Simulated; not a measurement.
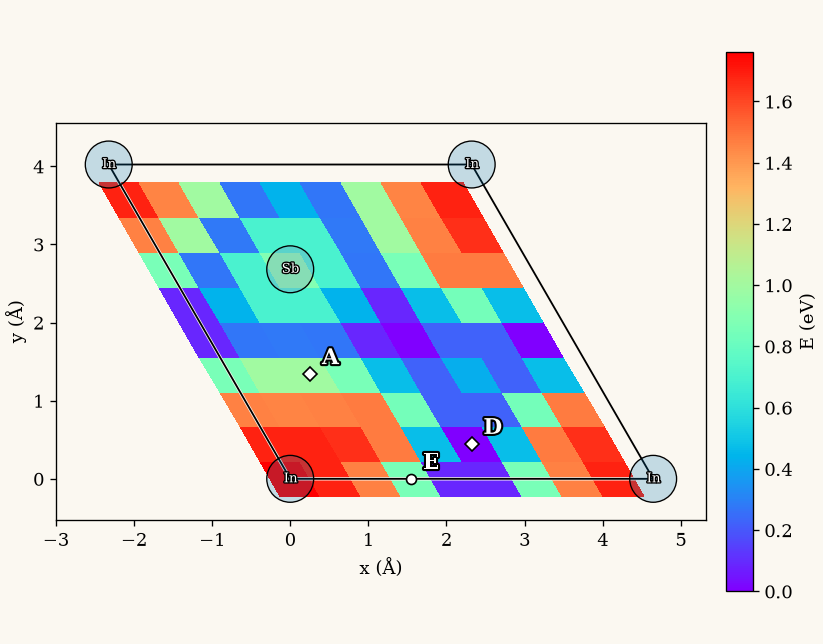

C on a two-dimensional sheet of InSb of the honeycomb type (2 atoms of substrate and one adsorbate in a 1 × 1 cell). C is moved over the surface cell; relaxed at each place: the height of the adsorbate's atoms; substrate rigid; the origin of the map has the adsorbate above In1. Places are given modulo a cell vector. The map is drawn in real space over the plane of the surface. The grid has 9 × 9 points; 19 points were computed and 62 follow by symmetry. All energies are given in eV relative to the lowest grid point. Energies and slopes of some neighbouring points disagree (a jump in structure or state, or too coarse a mesh). At some places the adsorbate sinks to or below the level of the top layer. The magnetic moment jumps between some neighbouring points. With one adsorbate in each 1 × 1 cell, its nearest image is 4.6 Å away, so neighbouring adsorbates interact. These are results of DFT PBE+D3(BJ), scalar-relativistic, plane waves, PAW, not measurements. Settings: cutoff 420 eV, k-mesh 6×6×1, gaussian smearing 0.05 eV, spin-polarised.

Drawn: one coloured cell a grid point, labelled circles for the atoms of the top layer, the outline of one cell of the plane, lettered points.

**Rank the lettered points by energy, lowest first.**

D (0.00 eV), E (0.86 eV), A (0.99 eV).

PAW datasets: the set soft_1.

Time and hardware: the run behind this (3 atoms in its input) needed 35 min on one thread of Intel Xeon Platinum 8259CL (Skylake/Cascade Lake). The command was `dft run input.yaml --threads 1 --pin off --max-ram 3072MiB --backend cpu --events-out ev --progress --plain --runs-dir out`. The host was shared, and the program was a development build.
